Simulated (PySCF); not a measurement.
**C₄H₈O₂ (isobutyric acid): density, localisation and related maps**

| atom | x (Å) | y (Å) | z (Å) |
| --- | --- | --- | --- |
| C | -0.4562 | 1.4670 | 0.2624 |
| C | -0.2299 | 0.1404 | -0.4452 |
| C | -0.9840 | -1.0115 | 0.2279 |
| C | 1.2412 | -0.2025 | -0.4970 |
| O | 2.0861 | 0.2093 | 0.2562 |
| O | 1.5252 | -1.0713 | -1.4817 |
| H | -1.5298 | 1.7045 | 0.2895 |
| H | -0.0827 | 1.4257 | 1.2959 |
| H | 0.0656 | 2.2908 | -0.2452 |
| H | -0.5743 | 0.2068 | -1.4908 |
| H | -0.8264 | -1.9627 | -0.3003 |
| H | -2.0635 | -0.8008 | 0.2376 |
| H | -0.6548 | -1.1344 | 1.2715 |
| H | 2.4727 | -1.2665 | -1.4264 |

Geometry: PBE0-D3(BJ)/ma-def2-SVP.

Computed with DFT single point, gas phase, functional wB97X (PySCF).

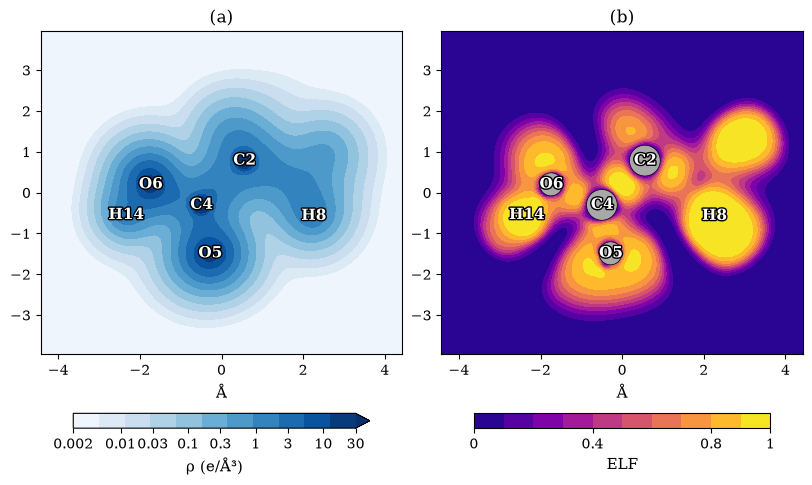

Figure 1. (a) total electron density; (b) ELF on the plane of atoms C2, C4 and O6. Grey discs cover the atomic cores in the ELF map.

**Describe what can be read from this map.**

The section cuts through C, O and H sites.
C–O (1.20 Å): ρ is about 3.4 e/Å³ halfway; the ELF peaks at about 0.85 between the atoms; a short, multiple covalent bond.
C–C (1.51 Å): ρ is about 1.8 e/Å³ halfway; the ELF peaks at about 1 between the atoms, as expected for a covalent bond.
O–H (0.97 Å): the density is about 3.8 e/Å³ at the midpoint; the ELF climbs to about 1 towards the hydrogen, as it does in any bond to H: a covalent bond by its length.
C–O (1.34 Å): ρ is about 2.5 e/Å³ halfway; the ELF peaks at about 0.90 between the atoms: a shared but strongly polarised pair.
The ELF also peaks beside O5 and O6, away from the bonds: lone-pair regions.

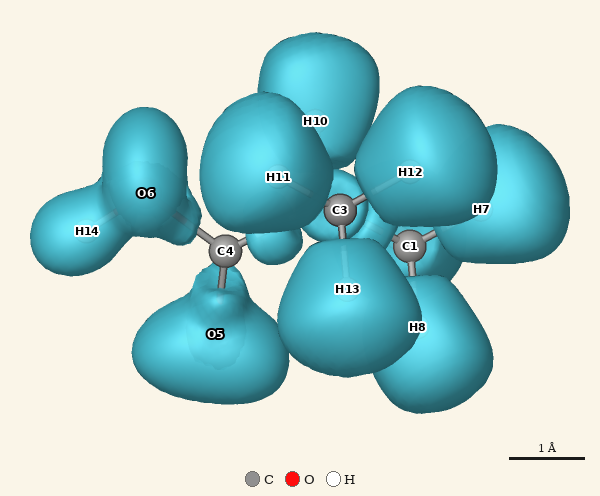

Figure 2. Isosurface of the electron localisation function at 0.75 (cyan), seen from one side. Only the valence region is drawn (cores and ρ < 0.01 e/Å³ removed).

**Where are the electrons localised?**

At this value the surface marks out three regions between bonded C–C atoms (shared pairs), seven regions around hydrogen nuclei, one region on O in which the atom's valence shell and bonds are merged and one joined region spread over several atoms (H, O), in which their bonds and any lone pairs are merged.

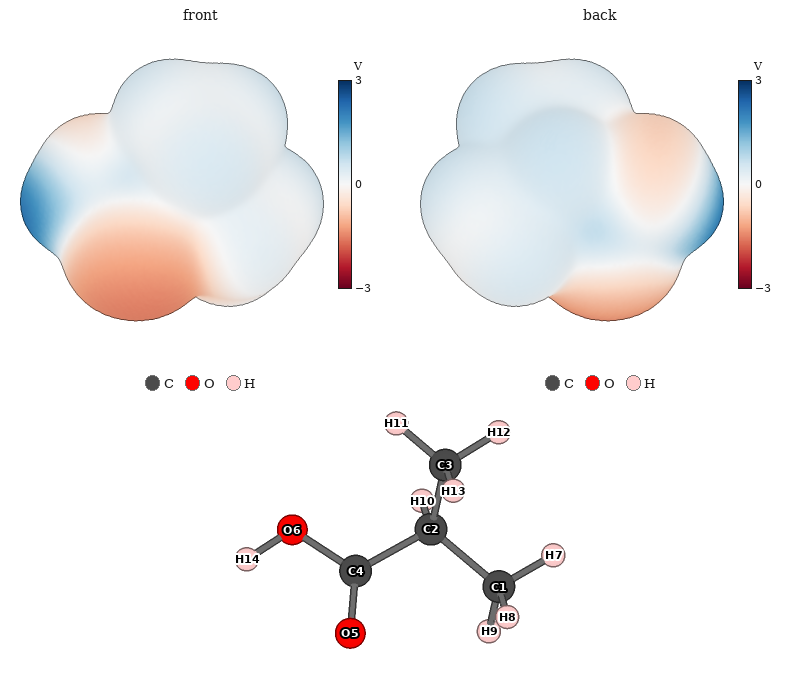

Figure 3. The molecular electrostatic potential painted on the density surface at 0.001 e/bohr³, seen from the front and from behind; red is negative and blue positive. The bare structure is drawn below in the same view.

**Where is the surface potential most negative and most positive?**

The most negative region (about −1.5 V, or −35 kcal/mol for a unit charge) lies over O5, the most positive (about +2.0 V, or +46 kcal/mol for a unit charge) over H14. O5 is a likely acceptor of a hydrogen bond.

**What dipole moment does the calculation give?**

Its dipole moment is 1.75 D.

The PySCF run behind this (14 atoms in its input) took 21 s (wall time) on one thread of Arm Neoverse V1, with a peak memory of 1 GiB. The host was shared, so the time is rough.
